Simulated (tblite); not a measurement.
# Run report: C4H4NO, geometry relaxation (part 1 of 3)

System: C4H4NO, multiplicity 2, SMILES Cc1[c]noc1.
Method: GFN2-xTB geometry optimisation, gas phase (tblite 0.8.0).

It belongs to a series of runs on one base structure; here: H removed from aryl C.

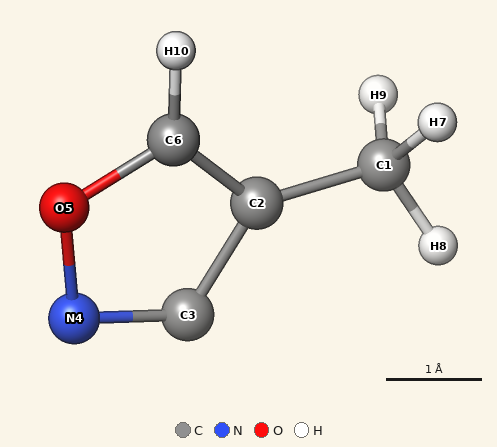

*The input geometry (ball-and-stick view, seen at a tilt; atoms are numbered from 1 in the order of the input).*

Bond lengths as drawn: C–C 1.37 to 1.46 Å, C–H 1.08 to 1.10 Å, C–N 1.33 Å, C–O 1.36 Å and N–O 1.38 Å.

Input file:
```
{"job": {"kind": "relax", "xc": "GFN2-xTB", "basis": "xTB"}, "charge": 0, "multiplicity": 2}
C     -1.443400    -0.131300     0.039700
C      0.015200    -0.197100    -0.023000
C      0.843100    -1.358200    -0.077600
N      2.133700    -1.046000    -0.120100
O      2.189400     0.328000    -0.053500
C      0.925700     0.826700    -0.004300
H     -1.824300     0.692400    -0.588300
H     -1.900900    -1.053300    -0.311800
H     -1.783200     0.040400     1.069100
H      0.853500     1.903000     0.047300
```

The first line tells a small driver script what to run in tblite; the rest is the geometry in Å.

Launch command:
```bash
OMP_NUM_THREADS=1 python <driver script> task.json out
```

The program's output:
```
step      E/eV     max force
  0    -474.26604    2.631
  1    -474.35466    0.845
  2    -474.36580    0.277
  3    -474.36971    0.168
  4    -474.37165    0.088
  5    -474.37190    0.062
  6    -474.37213    0.043
  7    -474.37234    0.039
  8    -474.37243    0.030
  9    -474.37247    0.017
 10    -474.37249    0.014
 11    -474.37251    0.012
 12    -474.37252    0.013
 13    -474.37254    0.015
 14    -474.37257    0.019
 15    -474.37261    0.020
 16    -474.37266    0.022
 17    -474.37273    0.029
 18    -474.37282    0.031
 19    -474.37295    0.034
 20    -474.37314    0.044
 21    -474.37342    0.043
 22    -474.37379    0.048
 23    -474.37424    0.073
 24    -474.37481    0.103
 25    -474.37552    0.109
 26    -474.37633    0.090
 27    -474.37696    0.089
 28    -474.37685    0.153
 29    -474.37764    0.153
 30    -474.37840    0.064
 31    -474.37900    0.057
 32    -474.38038    0.243
 33    -474.38159    0.076
 34    -474.38236    0.055
 35    -474.38187    0.233
 36    -474.38339    0.054
 37    -474.38378    0.052
 38    -474.38451    0.076
 39    -474.38474    0.036
 40    -474.38492    0.028
 41    -474.38509    0.028
 42    -474.38521    0.027
 43    -474.38530    0.033
 44    -474.38542    0.037
 45    -474.38551    0.028
 46    -474.38557    0.022
 47    -474.38561    0.019
 48    -474.38566    0.020
 49    -474.38571    0.020
 50    -474.38577    0.016
 51    -474.38582    0.014
 52    -474.38584    0.014
 53    -474.38586    0.012
 54    -474.38587    0.006
```

Trajectory as extended XYZ (Å, eV, eV/Å), 55 frames, from step=0 to step=54:
```
10
Properties=species:S:1:pos:R:3:forces:R:3 step=0 energy=-474.26604
C    -1.4434   -0.1313    0.0397   -1.0500   0.3660  -0.0870
C     0.0152   -0.1971   -0.0230    0.6270  -0.4920   0.0370
C     0.8431   -1.3582   -0.0776    2.0650   1.6230  -0.1590
N     2.1337   -1.0460   -0.1201   -2.1380  -0.0100   0.2320
O     2.1894    0.3280   -0.0535   -0.4920  -0.4410  -0.1100
C     0.9257    0.8267   -0.0043    0.7830  -0.4180   0.0080
H    -1.8243    0.6924   -0.5883    0.1670  -0.2670   0.3020
H    -1.9009   -1.0533   -0.3118    0.0770  -0.0370   0.0140
H    -1.7832    0.0404    1.0691    0.0740  -0.0050  -0.2050
H     0.8535    1.9030    0.0473   -0.1130  -0.3180  -0.0310
10
Properties=species:S:1:pos:R:3:forces:R:3 step=1 energy=-474.35466
C    -1.4584   -0.1260    0.0384    0.0290  -0.0750  -0.0030
C     0.0242   -0.2041   -0.0224   -0.3430   0.2220   0.0690
C     0.8726   -1.3351   -0.0798   -0.8110   0.0430  -0.0750
N     2.1031   -1.0461   -0.1168    0.8080   0.2290   0.0910
O     2.1824    0.3217   -0.0551    0.3900   0.0560  -0.0840
C     0.9369    0.8207   -0.0042   -0.0010  -0.1050   0.0270
H    -1.8219    0.6886   -0.5840    0.0120   0.0350   0.0590
H    -1.8998   -1.0539   -0.3116   -0.0050  -0.0590  -0.0110
H    -1.7822    0.0403    1.0662   -0.0180   0.0300  -0.0390
H     0.8519    1.8984    0.0469   -0.0600  -0.3770  -0.0340
10
Properties=species:S:1:pos:R:3:forces:R:3 step=2 energy=-474.36580
C    -1.4587   -0.1267    0.0384   -0.0470  -0.0320  -0.0020
C     0.0206   -0.2018   -0.0216   -0.1420   0.1300   0.0470
C     0.8646   -1.3336   -0.0808    0.0500   0.2090  -0.0780
N     2.1111   -1.0435   -0.1156   -0.0340   0.0530   0.0920
O     2.1866    0.3220   -0.0561    0.1440   0.0130  -0.0610
C     0.9374    0.8193   -0.0039    0.1250  -0.1090   0.0150
H    -1.8217    0.6889   -0.5832   -0.0030   0.0350   0.0510
H    -1.8998   -1.0546   -0.3118   -0.0040  -0.0570  -0.0110
H    -1.7824    0.0407    1.0656   -0.0290   0.0270  -0.0250
H     0.8512    1.8939    0.0465   -0.0600  -0.2690  -0.0280
10
Properties=species:S:1:pos:R:3:forces:R:3 step=3 energy=-474.36971
C    -1.4600   -0.1273    0.0383   -0.0690  -0.0030  -0.0010
C     0.0174   -0.1991   -0.0206    0.0530   0.0690   0.0230
C     0.8638   -1.3290   -0.0825    0.0900   0.1320  -0.0520
N     2.1121   -1.0418   -0.1136   -0.0930  -0.0100   0.0570
O     2.1901    0.3222   -0.0575    0.0560   0.0270  -0.0320
C     0.9399    0.8169   -0.0035    0.0810  -0.0790   0.0060
H    -1.8216    0.6894   -0.5819   -0.0220   0.0360   0.0350
H    -1.8998   -1.0558   -0.3120   -0.0020  -0.0490  -0.0110
H    -1.7829    0.0412    1.0650   -0.0440   0.0210  -0.0040
H     0.8499    1.8879    0.0459   -0.0500  -0.1440  -0.0210
10
Properties=species:S:1:pos:R:3:forces:R:3 step=4 energy=-474.37165
C    -1.4625   -0.1277    0.0381    0.0180   0.0130   0.0010
C     0.0168   -0.1959   -0.0194   -0.0040  -0.0140   0.0010
C     0.8637   -1.3233   -0.0847    0.0750  -0.0270  -0.0190
N     2.1121   -1.0408   -0.1111   -0.0370  -0.0450   0.0110
O     2.1939    0.3230   -0.0591    0.0050   0.0100   0.0010
C     0.9431    0.8135   -0.0032    0.0720   0.0500  -0.0020
H    -1.8221    0.6906   -0.5803   -0.0410   0.0350   0.0150
H    -1.8999   -1.0576   -0.3124    0.0060  -0.0250  -0.0070
H    -1.7842    0.0421    1.0644   -0.0540   0.0110   0.0120
H     0.8479    1.8808    0.0450   -0.0380  -0.0090  -0.0130
10
Properties=species:S:1:pos:R:3:forces:R:3 step=5 energy=-474.37190
C    -1.4625   -0.1275    0.0382   -0.0040   0.0100   0.0020
C     0.0166   -0.1957   -0.0192    0.0620   0.0030  -0.0030
C     0.8645   -1.3232   -0.0852    0.0060  -0.0230  -0.0090
N     2.1119   -1.0412   -0.1106    0.0130  -0.0210   0.0030
O     2.1945    0.3233   -0.0593    0.0190  -0.0040   0.0050
C     0.9445    0.8139   -0.0032    0.0050  -0.0210  -0.0050
H    -1.8227    0.6913   -0.5799   -0.0350   0.0230   0.0180
H    -1.8998   -1.0582   -0.3125    0.0130  -0.0050  -0.0020
H    -1.7852    0.0423    1.0645   -0.0470   0.0060   0.0020
H     0.8471    1.8798    0.0447   -0.0330   0.0320  -0.0110
10
Properties=species:S:1:pos:R:3:forces:R:3 step=6 energy=-474.37213
C    -1.4625   -0.1273    0.0382    0.0000   0.0090   0.0030
C     0.0175   -0.1954   -0.0191    0.0280  -0.0060  -0.0040
C     0.8652   -1.3234   -0.0858   -0.0230  -0.0170  -0.0010
N     2.1121   -1.0419   -0.1102    0.0430  -0.0030  -0.0030
O     2.1953    0.3234   -0.0593    0.0230  -0.0210   0.0070
C     0.9456    0.8137   -0.0032   -0.0120  -0.0090  -0.0040
H    -1.8239    0.6922   -0.5792   -0.0230   0.0070   0.0210
H    -1.8995   -1.0587   -0.3127    0.0200   0.0140   0.0020
H    -1.7868    0.0426    1.0646   -0.0330   0.0000  -0.0110
H     0.8459    1.8796    0.0443   -0.0230   0.0260  -0.0110
10
Properties=species:S:1:pos:R:3:forces:R:3 step=7 energy=-474.37234
C    -1.4624   -0.1268    0.0383    0.0060   0.0050   0.0040
C     0.0186   -0.1954   -0.0191   -0.0090  -0.0020  -0.0020
C     0.8658   -1.3241   -0.0864   -0.0210  -0.0020   0.0060
N     2.1128   -1.0428   -0.1099    0.0370   0.0100  -0.0070
O     2.1967    0.3230   -0.0592    0.0090  -0.0230   0.0080
C     0.9468    0.8137   -0.0034   -0.0160  -0.0120  -0.0030
H    -1.8256    0.6933   -0.5781   -0.0080  -0.0080   0.0210
H    -1.8987   -1.0590   -0.3128    0.0230   0.0270   0.0030
H    -1.7892    0.0429    1.0645   -0.0140  -0.0060  -0.0190
H     0.8441    1.8798    0.0436   -0.0090   0.0090  -0.0100
10
Properties=species:S:1:pos:R:3:forces:R:3 step=8 energy=-474.37243
C    -1.4623   -0.1264    0.0384    0.0070   0.0050   0.0040
C     0.0190   -0.1955   -0.0192   -0.0130  -0.0020   0.0000
C     0.8661   -1.3243   -0.0866   -0.0080   0.0060   0.0080
N     2.1135   -1.0432   -0.1098    0.0130   0.0070  -0.0070
O     2.1974    0.3224   -0.0590   -0.0020  -0.0110   0.0070
C     0.9472    0.8136   -0.0035   -0.0120  -0.0030  -0.0020
H    -1.8266    0.6937   -0.5771    0.0000  -0.0080   0.0150
H    -1.8980   -1.0586   -0.3128    0.0190   0.0230  -0.0010
H    -1.7906    0.0430    1.0641   -0.0050  -0.0080  -0.0140
H     0.8431    1.8800    0.0431    0.0000  -0.0080  -0.0100
10
Properties=species:S:1:pos:R:3:forces:R:3 step=9 energy=-474.37247
C    -1.4621   -0.1262    0.0386    0.0070   0.0030   0.0030
C     0.0191   -0.1955   -0.0192   -0.0070   0.0000   0.0020
C     0.8662   -1.3244   -0.0866    0.0020   0.0040   0.0070
N     2.1140   -1.0433   -0.1099   -0.0070   0.0020  -0.0040
O     2.1976    0.3220   -0.0588   -0.0090   0.0030   0.0040
C     0.9473    0.8134   -0.0036   -0.0030  -0.0020  -0.0010
H    -1.8271    0.6938   -0.5764    0.0020  -0.0020   0.0080
H    -1.8972   -1.0581   -0.3129    0.0120   0.0110  -0.0060
H    -1.7915    0.0428    1.0637   -0.0010  -0.0080  -0.0030
H     0.8425    1.8800    0.0426    0.0050  -0.0120  -0.0100
10
Properties=species:S:1:pos:R:3:forces:R:3 step=10 energy=-474.37249
C    -1.4619   -0.1260    0.0387    0.0030   0.0020   0.0020
C     0.0190   -0.1955   -0.0191    0.0000   0.0000   0.0030
C     0.8663   -1.3243   -0.0864    0.0030   0.0010   0.0050
N     2.1141   -1.0433   -0.1100   -0.0120   0.0000  -0.0010
O     2.1976    0.3219   -0.0586   -0.0070   0.0080   0.0010
C     0.9472    0.8133   -0.0037    0.0000   0.0000   0.0000
H    -1.8273    0.6938   -0.5759    0.0020   0.0040   0.0030
H    -1.8967   -1.0576   -0.3130    0.0060   0.0020  -0.0090
H    -1.7918    0.0426    1.0635    0.0000  -0.0070   0.0050
H     0.8424    1.8798    0.0422    0.0050  -0.0090  -0.0090
10
Properties=species:S:1:pos:R:3:forces:R:3 step=11 energy=-474.37251
C    -1.4617   -0.1258    0.0388   -0.0020   0.0000   0.0010
C     0.0189   -0.1956   -0.0190    0.0030   0.0000   0.0040
C     0.8663   -1.3243   -0.0862    0.0010  -0.0030   0.0030
N     2.1140   -1.0432   -0.1101   -0.0100   0.0000   0.0020
O     2.1974    0.3219   -0.0585   -0.0030   0.0070  -0.0020
C     0.9471    0.8132   -0.0037    0.0020   0.0000   0.0010
H    -1.8273    0.6939   -0.5755    0.0020   0.0090   0.0000
H    -1.8961   -1.0573   -0.3133    0.0020  -0.0050  -0.0110
H    -1.7921    0.0423    1.0634    0.0000  -0.0070   0.0090
H     0.8424    1.8795    0.0417    0.0030  -0.0010  -0.0080
10
Properties=species:S:1:pos:R:3:forces:R:3 step=12 energy=-474.37252
C    -1.4615   -0.1257    0.0389   -0.0060  -0.0010   0.0000
C     0.0189   -0.1956   -0.0189    0.0040   0.0000   0.0050
C     0.8662   -1.3243   -0.0859   -0.0030  -0.0040   0.0020
N     2.1138   -1.0432   -0.1102   -0.0030   0.0000   0.0050
O     2.1972    0.3221   -0.0584    0.0020   0.0010  -0.0050
C     0.9470    0.8131   -0.0038    0.0020   0.0010   0.0010
H    -1.8273    0.6941   -0.5751    0.0030   0.0100   0.0000
H    -1.8956   -1.0570   -0.3138   -0.0010  -0.0070  -0.0110
H    -1.7923    0.0419    1.0635    0.0010  -0.0060   0.0100
H     0.8425    1.8792    0.0411    0.0010   0.0070  -0.0070
10
Properties=species:S:1:pos:R:3:forces:R:3 step=13 energy=-474.37254
C    -1.4615   -0.1255    0.0391   -0.0090  -0.0030   0.0000
C     0.0189   -0.1956   -0.0185    0.0020   0.0010   0.0050
C     0.8661   -1.3244   -0.0855   -0.0060  -0.0030   0.0010
N     2.1136   -1.0431   -0.1102    0.0060  -0.0010   0.0070
O     2.1971    0.3222   -0.0584    0.0070  -0.0060  -0.0080
C     0.9469    0.8130   -0.0038    0.0010   0.0020   0.0000
H    -1.8273    0.6946   -0.5746    0.0040   0.0090   0.0020
H    -1.8948   -1.0567   -0.3147   -0.0050  -0.0070  -0.0100
H    -1.7926    0.0411    1.0638    0.0020  -0.0070   0.0070
H     0.8426    1.8789    0.0401   -0.0010   0.0140  -0.0050
10
Properties=species:S:1:pos:R:3:forces:R:3 step=14 energy=-474.37257
C    -1.4615   -0.1253    0.0394   -0.0090  -0.0060  -0.0020
C     0.0188   -0.1956   -0.0179   -0.0020   0.0030   0.0040
C     0.8659   -1.3245   -0.0848   -0.0070   0.0010   0.0020
N     2.1132   -1.0430   -0.1101    0.0140  -0.0030   0.0090
O     2.1969    0.3223   -0.0585    0.0090  -0.0130  -0.0100
C     0.9469    0.8129   -0.0038   -0.0010   0.0040  -0.0010
H    -1.8272    0.6956   -0.5737    0.0060   0.0060   0.0060
H    -1.8938   -1.0564   -0.3162   -0.0090  -0.0030  -0.0060
H    -1.7930    0.0399    1.0644    0.0020  -0.0090   0.0010
H     0.8427    1.8788    0.0386   -0.0030   0.0190  -0.0020
10
Properties=species:S:1:pos:R:3:forces:R:3 step=15 energy=-474.37261
C    -1.4617   -0.1251    0.0398   -0.0040  -0.0080  -0.0030
C     0.0187   -0.1956   -0.0170   -0.0040   0.0060   0.0010
C     0.8656   -1.3247   -0.0838   -0.0060   0.0060   0.0040
N     2.1129   -1.0431   -0.1097    0.0170  -0.0050   0.0100
O     2.1968    0.3223   -0.0588    0.0080  -0.0160  -0.0100
C     0.9469    0.8129   -0.0039   -0.0020   0.0060  -0.0040
H    -1.8269    0.6970   -0.5723    0.0070   0.0000   0.0110
H    -1.8926   -1.0560   -0.3184   -0.0140   0.0030  -0.0020
H    -1.7936    0.0380    1.0651    0.0020  -0.0110  -0.0080
H     0.8427    1.8789    0.0364   -0.0040   0.0180   0.0010
10
Properties=species:S:1:pos:R:3:forces:R:3 step=16 energy=-474.37266
C    -1.4620   -0.1250    0.0402    0.0040  -0.0080  -0.0040
C     0.0186   -0.1954   -0.0158   -0.0040   0.0090  -0.0030
C     0.8653   -1.3247   -0.0824   -0.0020   0.0100   0.0070
N     2.1127   -1.0433   -0.1089    0.0120  -0.0070   0.0090
O     2.1968    0.3221   -0.0594    0.0040  -0.0120  -0.0080
C     0.9468    0.8130   -0.0041    0.0000   0.0070  -0.0090
H    -1.8264    0.6988   -0.5704    0.0060  -0.0060   0.0160
H    -1.8913   -1.0555   -0.3214   -0.0190   0.0100   0.0030
H    -1.7944    0.0354    1.0660    0.0000  -0.0130  -0.0160
H     0.8427    1.8793    0.0336   -0.0020   0.0110   0.0040
10
Properties=species:S:1:pos:R:3:forces:R:3 step=17 energy=-474.37273
C    -1.4623   -0.1250    0.0406    0.0130  -0.0070  -0.0040
C     0.0185   -0.1951   -0.0143    0.0000   0.0090  -0.0080
C     0.8649   -1.3247   -0.0806    0.0040   0.0110   0.0120
N     2.1125   -1.0437   -0.1078    0.0010  -0.0060   0.0070
O     2.1968    0.3216   -0.0604   -0.0010  -0.0020  -0.0040
C     0.9469    0.8133   -0.0045    0.0030   0.0070  -0.0150
H    -1.8256    0.7011   -0.5676    0.0040  -0.0100   0.0190
H    -1.8902   -1.0548   -0.3250   -0.0230   0.0160   0.0070
H    -1.7953    0.0317    1.0669   -0.0030  -0.0160  -0.0200
H     0.8428    1.8801    0.0301    0.0010  -0.0020   0.0070
```

The GFN2-xTB geometry optimisation behind this (10 atoms in its input) needed 0.15 s (wall time) on one thread of Arm Neoverse V2, with a peak memory of 0.18 GiB. The host was shared, so the time is rough.
